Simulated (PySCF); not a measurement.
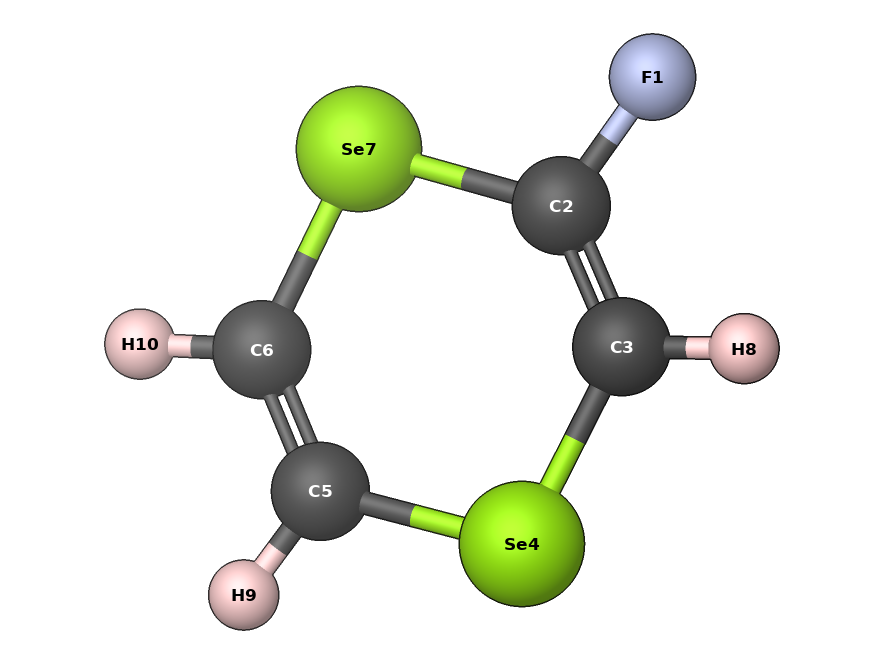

Charge +1, doublet. The computed structure is the end point of a GFN2-xTB optimisation. No frequency run is at hand to confirm it as a minimum. Method: UKS B3LYP, def2-TZVP-core on Se, pcH-1 on C F H, non-relativistic (PySCF 2.14.0).

Give the isotropic hyperfine couplings (Fermi-contact term alone) of F1, C2, C3, C5, C6, H8, H9, H10.

```json
{"atom": "F1", "isotope": "19F", "a_iso (MHz)": "12.4"}
{"atom": "C2", "isotope": "13C", "a_iso (MHz)": "−0.6"}
{"atom": "C3", "isotope": "13C", "a_iso (MHz)": "3.9"}
{"atom": "C5", "isotope": "13C", "a_iso (MHz)": "−2.5"}
{"atom": "C6", "isotope": "13C", "a_iso (MHz)": "5.1"}
{"atom": "H8", "isotope": "1H", "a_iso (MHz)": "−9.5"}
{"atom": "H9", "isotope": "1H", "a_iso (MHz)": "−5.4"}
{"atom": "H10", "isotope": "1H", "a_iso (MHz)": "−8.9"}
```

The geometry is semi-empirical. Around Se such bond lengths and angles can be off by a tenth of an ångström or more and by several degrees, and values that hang on the shape move with them.

The PySCF run behind this (10 atoms in its input) needed 4.6 min on one thread of Arm Neoverse V2, with a peak memory of 1.3 GiB. The host was shared with other jobs.
